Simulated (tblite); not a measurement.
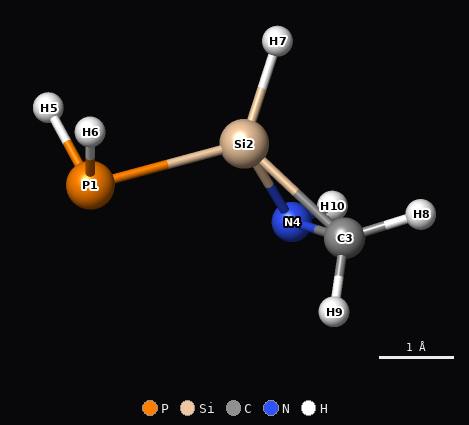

*The structure as given in the input (ball-and-stick view, seen at a tilt; atoms are numbered from 1 in the order of the input).*

# CH6NPSi: frequency calculation

- system: CH6NPSi, SMILES P[SiH]1CN1
- method: GFN2-xTB, R-SCC (tblite 0.8.0)

The geometry was optimised with GFN2-xTB.

## Input file (script.py)
```python
"""GFN2-xTB harmonic vibrations"""
import json
import numpy as np
from tblite.interface import Calculator
from tblite.interface import symbols_to_numbers
from ase.data import atomic_masses

symbols = list(map(str, np.loadtxt("molecule.xyz", skiprows=2, usecols=0, dtype=str, ndmin=1)))
numbers = np.array(symbols_to_numbers(symbols))
positions = np.loadtxt("molecule.xyz", skiprows=2, usecols=(1, 2, 3), ndmin=2) / 0.52917721

xtb = Calculator("GFN2-xTB", numbers, positions, charge=0, uhf=0)
xtb.set("verbosity", 0)
xtb.set("accuracy", 0.01)
sp = xtb.singlepoint()
h = 0.005  # bohr
n = positions.size
H, D = np.zeros((n, n)), np.zeros((n, 3))
for a in range(n):
    g, d = [], []
    for sign in (1, -1):
        x = positions.ravel().copy()
        x[a] += sign * h
        xtb.update(x.reshape(-1, 3))
        y = xtb.singlepoint()
        g.append(y.get('gradient').ravel())
        d.append(y.get('dipole'))
    H[a], D[a] = (g[0] - g[1]) / (2 * h), (d[0] - d[1]) / (2 * h)
mass = np.repeat(atomic_masses[numbers], 3)
H = (H + H.T) / 2 / np.sqrt(np.outer(mass, mass))
# project out translations and rotations
com = positions - atomic_masses[numbers] @ positions / atomic_masses[numbers].sum()
T = [np.tile(v, len(numbers)) for v in np.eye(3)] + [np.cross(com, v).ravel() for v in np.eye(3)]
U, sv, _ = np.linalg.svd((np.array(T) * np.sqrt(mass)).T)
Q = U[:, (sv > 1e-3 * sv.max()).sum():]
w, V = np.linalg.eigh(Q.T @ H @ Q)
freq = np.sign(w) * np.sqrt(np.abs(w)) * 5140.487
inten = (((Q @ V).T / np.sqrt(mass)) @ D) ** 2
inten = inten.sum(axis=1) * 974.88
print(f"E = {sp.get('energy'):.8f} Eh, max gradient {np.abs(sp.get('gradient')).max():.2e} Eh/bohr")
print("mode   frequency/cm^-1   IR/(km/mol)")
for i, (v, s) in enumerate(zip(freq, inten), 1):
    print(f"{i:4d} {v:14.2f} {s:14.3f}")
zpe = freq[freq > 0].sum() / 2 / 219474.63
print(f"imaginary modes: {(freq < -10).sum()}, zero-point energy {zpe:.6f} Eh = {zpe * 27.211386:.4f} eV")
out = {k: np.asarray(sp.get(k)).tolist() for k in ("energy", "gradient", "charges", "dipole", "orbital-energies", "orbital-occupations")}
out.update(symbols=symbols, positions=(positions * 0.529177210903).tolist(), frequencies=freq.tolist(), intensities=inten.tolist(), zpe=zpe)
json.dump(out, open("results.json", "w"))
```

## File molecule.xyz
```
10
start geometry
P     -2.022422     0.409906    -0.745668
Si     0.048758     0.489027     0.049986
C      0.829967    -1.039626     0.787793
N      1.027362    -0.755760    -0.648062
H     -1.861389     1.509958    -1.574041
H     -2.549136     1.189289     0.273778
H      0.654648     1.756790     0.460106
H      1.695383    -0.939414     1.429131
H      0.285969    -1.958751     0.960198
H      1.974059    -0.712620    -0.990120
```

Run as:
```bash
python script.py
```

## What the program printed
```
E = -12.31734075 Eh, max gradient 2.36e-05 Eh/bohr
mode   frequency/cm^-1   IR/(km/mol)
   1          63.85          7.661
   2         134.63          2.956
   3         166.13          0.752
   4         456.67         60.788
   5         479.73         19.331
   6         579.30         94.809
   7         633.04        175.674
   8         700.46         15.271
   9         723.53          3.605
  10         746.85         64.040
  11         757.15         71.657
  12         798.77         30.001
  13         978.98         20.388
  14        1043.93         30.563
  15        1118.23         44.864
  16        1149.39         23.878
  17        1185.90         13.517
  18        1451.70          2.859
  19        2222.18        276.305
  20        2281.00         89.088
  21        2360.80        156.066
  22        3031.39         37.916
  23        3035.94         49.276
  24        3440.47          6.639
imaginary modes: 0, zero-point energy 0.067297 Eh = 1.8312 eV
```

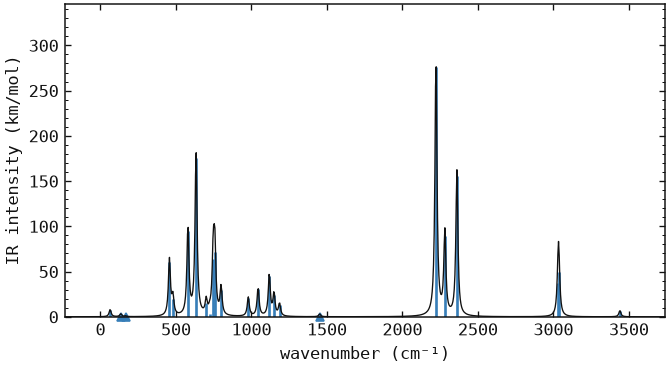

*Harmonic infrared spectrum, unscaled: sticks (degenerate modes added up, dark ones marked on the axis) with a Lorentzian envelope of 16 cm⁻¹ full width, scaled to the tallest stick.*

24 modes from 64 to 3440 cm⁻¹, none imaginary. The strongest line is at 2222 cm⁻¹ (276 km/mol).

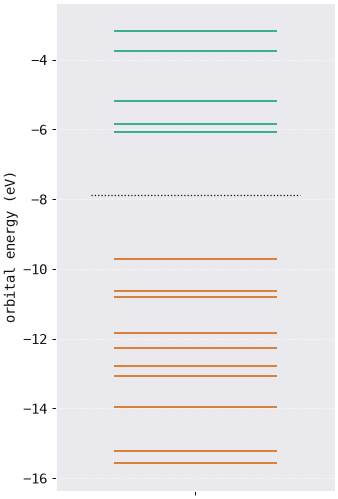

*Orbital energies near the frontier; the dotted line parts filled from empty levels, and levels within 0.02 eV of each other stand side by side.*

Highest filled −9.72 eV, lowest empty −6.06 eV, 3.66 eV apart.

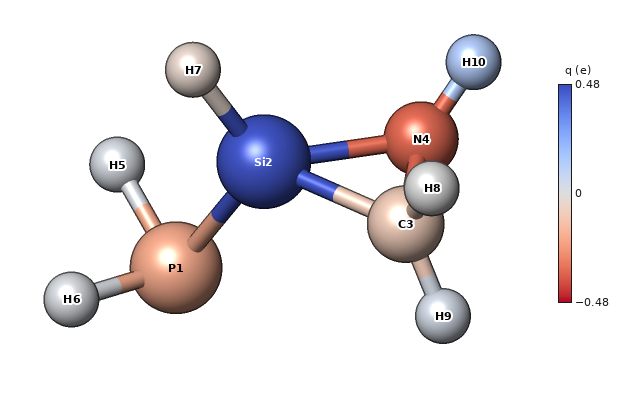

*Mulliken charges, as the colour of each atom (ball-and-stick view, seen at a tilt; atoms are numbered from 1 in the order of the input).*

By element: P −0.19, Si +0.46, C −0.09, N −0.34 and H −0.04 to +0.13 e.

## Summary

```json
{"quantity": "outcome", "value": "converged"}
{"quantity": "total energy", "value": "−12.317341 hartree"}
{"quantity": "basis functions", "value": "32"}
{"quantity": "largest force", "value": "0.001 eV/Å"}
{"quantity": "HOMO", "value": "−9.72 eV"}
{"quantity": "LUMO", "value": "−6.06 eV"}
{"quantity": "zero-point energy", "value": "0.067297 hartree"}
{"quantity": "dipole moment", "value": "2.62 D"}
{"quantity": "wavenumbers, lowest and highest", "value": "64 and 3440 cm⁻¹"}
{"quantity": "hardware", "value": "1 thread of Intel Xeon @ 2.50GHz (Skylake/Cascade Lake), 189 GiB of memory available, shared host"}
{"quantity": "wall time", "value": "0.93 s"}
{"quantity": "peak memory", "value": "0.068 GiB"}
```
